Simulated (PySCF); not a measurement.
# Two runs on C2H8AsGa

System: C2H8AsGa.
Method of the first run: GIAO PBE0/pcSseg-1 NMR shielding, non-relativistic, IEF-PCM chloroform (PySCF 2.14.0).

The geometry comes from this level: GFN2-xTB, coordinate held. Text and figures count atoms from 1; the logs count them from 0 in places.

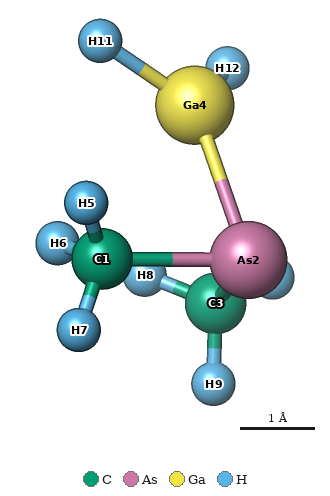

Figure 1. The structure as given in the input (ball-and-stick view, seen at a tilt; atoms are numbered from 1 in the order of the input). Sticks mark near contacts. Bond lengths as drawn: As–C 2.03 Å, As–Ga 2.47 Å, C–H 1.09 Å and Ga–H 1.62 Å.

**The input, the first run**
```
{"job": {"kind": "nmr", "xc": "PBE0", "basis": "pcSseg-1", "solvent": "chloroform", "every": 1, "pop": false}, "charge": 0, "multiplicity": 1}
C     -1.453161     0.638189    -0.292940
As    -0.801551    -0.614901     1.159453
C      0.402359    -1.524173    -0.202326
Ga     1.095256     0.947748     0.966873
H     -1.716322     1.608524     0.136349
H     -0.696045     0.797333    -1.060298
H     -2.350605     0.243795    -0.774329
H      0.740344    -0.831745    -0.973790
H     -0.117023    -2.350714    -0.692539
H      1.283202    -1.941546     0.292753
H      0.970893     2.475902     0.448112
H      2.659301     0.526305     0.936665
```

The first line tells a small driver script what to run in PySCF; the rest is the geometry in Å.

Command:
```bash
OMP_NUM_THREADS=1 python <driver script> task.json out
```

Hardware: 1 CPU thread, shared host.

**Output (the first run)**
```
coarse grid: 44888 points
cycle   1  E = -4240.5591990132  dE = -1.385e+00  |g| = 1.178e+00  |ddm| = 3.300e+00
cycle   2  E = -4240.5084393434  dE =  5.076e-02  |g| = 1.218e+00  |ddm| = 1.190e+00
cycle   3  E = -4240.6545769708  dE = -1.461e-01  |g| = 1.435e-01  |ddm| = 7.720e-01
cycle   4  E = -4240.6572077762  dE = -2.631e-03  |g| = 3.105e-02  |ddm| = 1.044e-01
cycle   5  E = -4240.6573253896  dE = -1.176e-04  |g| = 5.929e-03  |ddm| = 2.116e-02
cycle   6  E = -4240.6573329147  dE = -7.525e-06  |g| = 1.754e-03  |ddm| = 6.235e-03
final grid: 91760 points
cycle   7  E = -4240.6573567972  dE =  3.410e-07  |g| = 2.211e-03  |ddm| = 2.988e-03
cycle   8  E = -4240.6573559110  dE =  8.862e-07  |g| = 2.984e-03  |ddm| = 3.709e-03
cycle   9  E = -4240.6573577831  dE = -1.872e-06  |g| = 7.760e-05  |ddm| = 2.207e-03
cycle  10  E = -4240.6573577850  dE = -1.837e-09  |g| = 1.980e-05  |ddm| = 1.350e-04
cycle  11  E = -4240.6573577850  dE = -7.367e-11  |g| = 3.997e-06  |ddm| = 2.127e-05
converged SCF energy = -4240.6573577850

GIAO shielding tensors (ppm)
atom      isotropic    diamagn.    paramagn.     s11        s22        s33       span
  0 C      169.615     248.873     -79.257    144.745    176.042    188.059     43.313
  1 As    1794.166    2877.307   -1083.142   1575.318   1880.960   1926.219    350.902
  2 C      174.701     249.291     -74.590    145.391    181.388    197.323     51.932
  3 Ga    1217.896    2636.999   -1419.103   1096.536   1188.890   1368.262    271.726
  4 H       30.301      29.748       0.553     24.898     26.502     39.501     14.602
  5 H       31.196      31.032       0.164     26.411     29.795     37.382     10.971
  6 H       29.611      29.304       0.307     23.894     26.706     38.233     14.338
  7 H       31.407      31.096       0.311     26.346     30.023     37.853     11.507
  8 H       29.587      29.246       0.341     24.022     26.554     38.185     14.163
  9 H       30.564      29.719       0.845     24.869     26.634     40.188     15.318
 10 H       24.971      27.799      -2.828     19.592     21.384     33.936     14.343
 11 H       24.932      27.739      -2.807     19.375     21.095     34.327     14.952
```

For the second run the input was changed thus:
```diff
-C     -1.453161     0.638189    -0.292940
-As    -0.801551    -0.614901     1.159453
-C      0.402359    -1.524173    -0.202326
-Ga     1.095256     0.947748     0.966873
-H     -1.716322     1.608524     0.136349
-H     -0.696045     0.797333    -1.060298
-H     -2.350605     0.243795    -0.774329
-H      0.740344    -0.831745    -0.973790
-H     -0.117023    -2.350714    -0.692539
-H      1.283202    -1.941546     0.292753
-H      0.970893     2.475902     0.448112
-H      2.659301     0.526305     0.936665
+C     -1.311242     0.929706    -0.452707
+As     0.302630     0.115210    -1.285978
+C      0.077354    -1.630427    -0.354681
+Ga     1.668323     0.927829     0.594386
+H     -1.394634     1.985091    -0.714675
+H     -2.208169     0.420438    -0.807006
+H     -1.268142     0.836522     0.636147
+H     -0.830332    -2.122517    -0.706132
+H     -0.008040    -1.479857     0.725424
+H      0.921437    -2.291343    -0.556295
+H      3.075536     1.700393     0.825531
+H      1.007213     0.624250     2.066277
```

Predict how the results change.

With the same method and basis, the second run lies 7.2 kcal/mol lower. The HOMO goes from −6.82 to −6.57 eV. The LUMO goes from −1.21 to −1.59 eV. The dipole moment goes from 1.17 to 1.08 D. Of all shieldings, the largest change is that of As2, by −151.8 ppm. The number of SCF iterations is the same.

**Output (the second run)**
```
coarse grid: 44888 points
cycle   1  E = -4240.5675602636  dE = -1.399e+00  |g| = 1.183e+00  |ddm| = 3.293e+00
cycle   2  E = -4240.5146222518  dE =  5.294e-02  |g| = 1.226e+00  |ddm| = 1.193e+00
cycle   3  E = -4240.6660643329  dE = -1.514e-01  |g| = 1.471e-01  |ddm| = 7.788e-01
cycle   4  E = -4240.6687802456  dE = -2.716e-03  |g| = 3.176e-02  |ddm| = 1.040e-01
cycle   5  E = -4240.6688737101  dE = -9.346e-05  |g| = 4.660e-03  |ddm| = 2.060e-02
cycle   6  E = -4240.6688778630  dE = -4.153e-06  |g| = 1.304e-03  |ddm| = 7.109e-03
final grid: 91760 points
cycle   7  E = -4240.6689057850  dE =  2.447e-08  |g| = 1.484e-03  |ddm| = 3.790e-03
cycle   8  E = -4240.6689055421  dE =  2.428e-07  |g| = 1.823e-03  |ddm| = 3.293e-03
cycle   9  E = -4240.6689063644  dE = -8.223e-07  |g| = 1.050e-04  |ddm| = 1.625e-03
cycle  10  E = -4240.6689063674  dE = -2.981e-09  |g| = 3.701e-05  |ddm| = 1.802e-04
cycle  11  E = -4240.6689063676  dE = -1.746e-10  |g| = 1.731e-06  |ddm| = 2.382e-05
converged SCF energy = -4240.6689063676

GIAO shielding tensors (ppm)
atom      isotropic    diamagn.    paramagn.     s11        s22        s33       span
  0 C      178.235     249.313     -71.078    164.261    179.892    190.553     26.293
  1 As    1642.352    2876.275   -1233.924   1533.053   1606.402   1787.601    254.548
  2 C      178.151     249.313     -71.162    164.139    179.794    190.521     26.382
  3 Ga    1125.461    2637.136   -1511.674    891.923   1146.648   1337.812    445.889
  4 H       30.658      29.482       1.175     25.012     26.889     40.072     15.060
  5 H       30.432      29.835       0.597     25.103     27.067     39.126     14.024
  6 H       30.180      30.844      -0.664     24.413     29.037     37.089     12.676
  7 H       30.430      29.838       0.592     25.105     27.072     39.113     14.008
  8 H       30.171      30.832      -0.660     24.403     29.037     37.074     12.671
  9 H       30.647      29.470       1.176     25.002     26.876     40.062     15.060
 10 H       24.204      27.098      -2.893     18.874     20.181     33.558     14.684
 11 H       24.740      27.948      -3.208     20.836     21.302     32.083     11.247
```

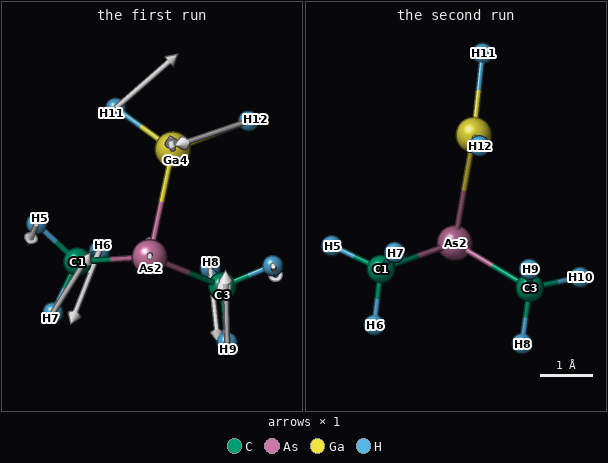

Figure 2. The two input geometries at one scale (ball-and-stick view, seen on its broad side). The white arrows on the first give the shifts of the atoms after the best rigid fit, at true length. The atom that moves furthest after the best rigid fit is As2 (2.81 Å). Largest moves by element: As 2.81 Å, H 2.28 Å, Ga 0.43 Å, C 0.40 Å. Among the contacts that change: As2–C3 2.032 → 1.991 Å, Ga4–H12 1.620 → 1.642 Å.

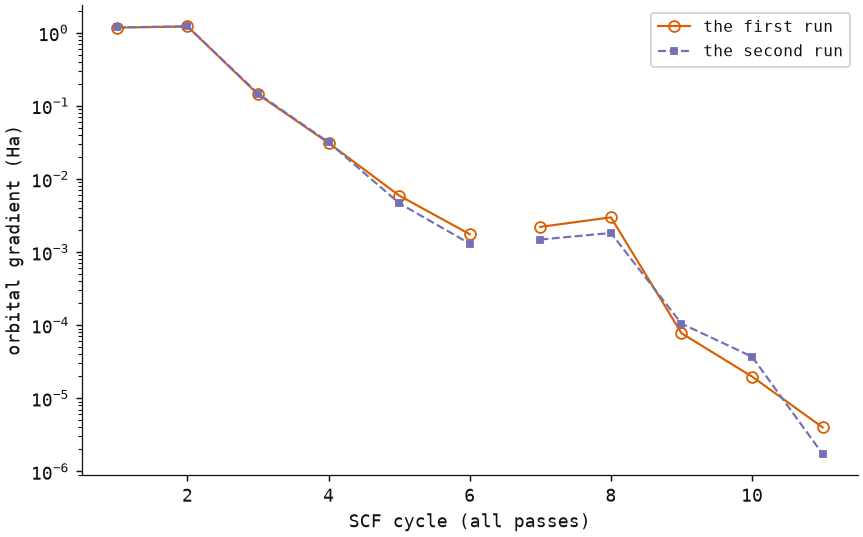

Figure 3. Convergence of the two runs: orbital gradient against the SCF cycle. A break in a curve parts two SCF passes (coarse and final grid). The first run takes 11 cycles in all, and the second run takes 11.

**The two runs side by side**

```csv
quantity,the first run,the second run
outcome,converged,converged
total energy (hartree),−4240.657358,−4240.668906
HOMO (eV),−6.82,−6.57
LUMO (eV),−1.21,−1.59
dipole moment (D),1.17,1.08
shielding of C1 (ppm),169.6,178.2
shielding of As2 (ppm),1794.2,1642.4
shielding of C3 (ppm),174.7,178.2
shielding of Ga4 (ppm),1217.9,1125.5
shielding of H6 (ppm),31.2,30.4
shielding of H8 (ppm),31.4,30.4
shielding of H11 (ppm),25.0,24.2
SCF iterations,11,11
basis functions,156,156
wall time (shared host),17 s,17 s
```

For both runs: Spin–orbit coupling is left out, which matters for the heavy atoms.

Hardware for the timed runs behind this: one thread of Intel Xeon Platinum 8488C. The machines were shared with other jobs.
